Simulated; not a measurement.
# Energy cuts through the bands of the MXene Zr₃N₂(OH)₂

The MXene sheet Zr₃N₂(OH)₂, relaxed in the plane (a = 3.215 Å in the plane). On the left, the states along lines of the zone; on the right, cuts at fixed wave vector, each scaled to its own maximum. Calculated with the PBEsol functional (a plane-wave cutoff of 420 eV and 12 × 12 × 1 k-points). Zero is the Fermi level.

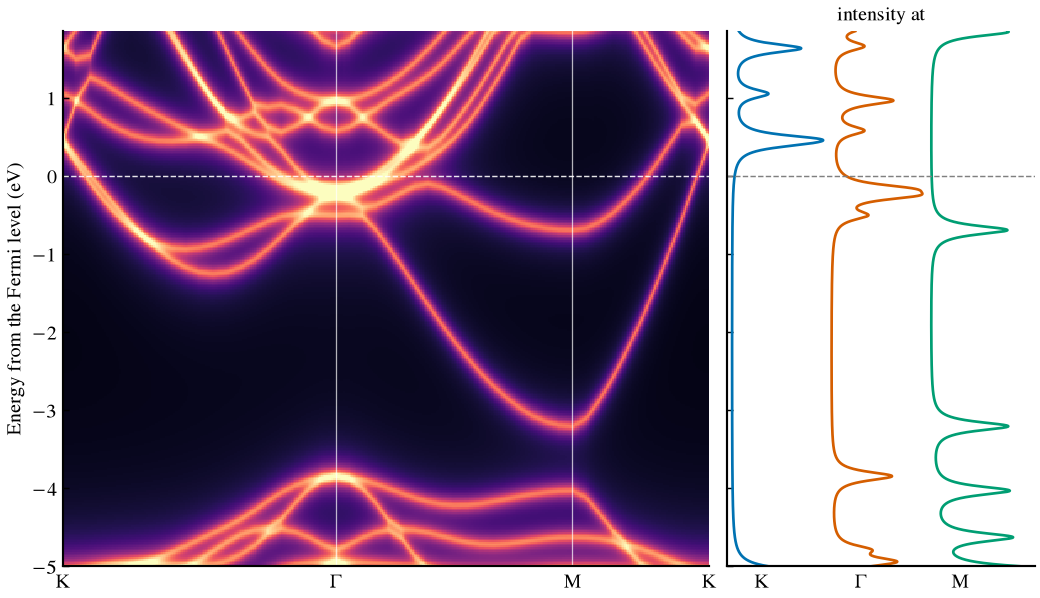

Bands cross the Fermi level on this path, so the sheet is a metal in this calculation. Read downwards, the filled peaks at Γ begin at −0.23 and −0.50 eV.

For this picture levels are drawn 140 meV wide (full width at half height), and joined by number between the computed points, so a crossing can look like a narrow gap; bright means much weight. No photoemission matrix elements are included. Photoemission itself sees only the part below zero. The run leaves spins out, which could split the bands at the Fermi level. Spin–orbit coupling is left out.

Run time: 9.6 s on 4 threads of Arm Neoverse V2, shared host (SCF, states at listed k-points, fields at the nuclei and DOS, PBEsol, Zr3H2N2O2, 9 atoms, k-mesh 12×12×1, cutoff 420 eV).
